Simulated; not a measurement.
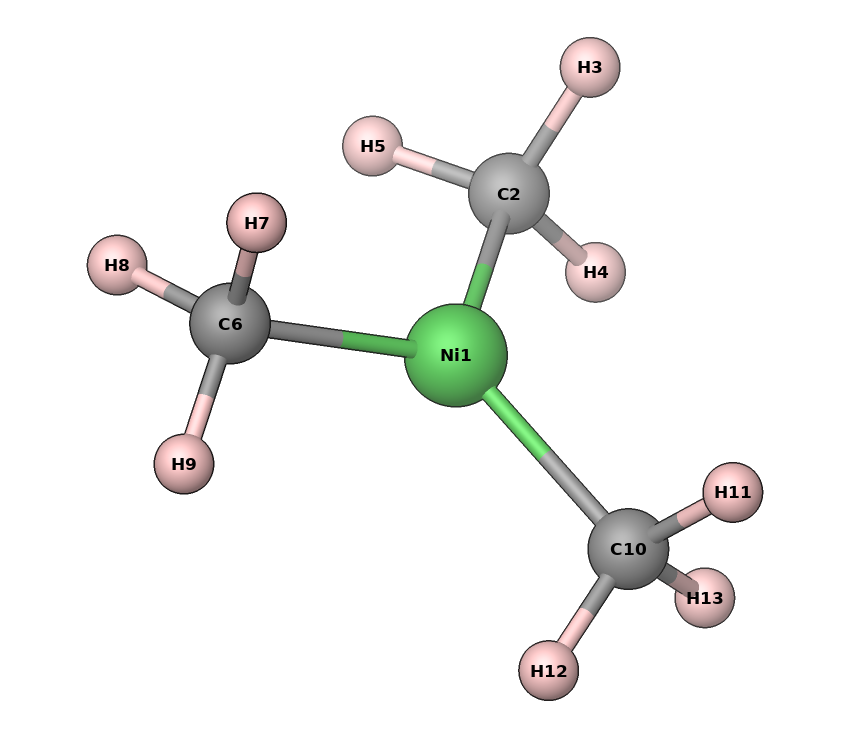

(Drawn from a calculation with the program.)

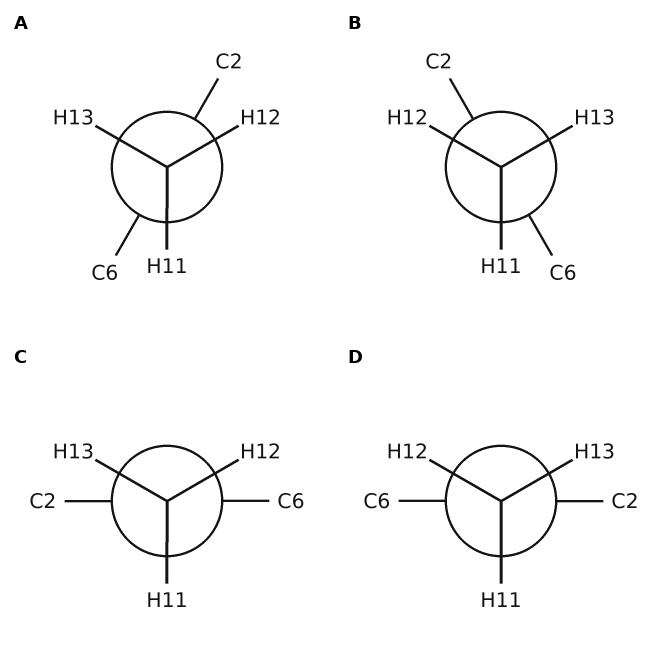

Depth is shown by fading: the farther an atom, the more it takes the colour of the background. Bonds that would overlap in a projection are set slightly apart. State: neutral, quartet. Geometry: a fixed input geometry, not necessarily a minimum. Other spin states may lie lower.

> Which Newman projection shows the view along C10–Ni1, with C10 in front?

C. The torsion angle H11–C10–Ni1–C2 is 90°, about perpendicular.
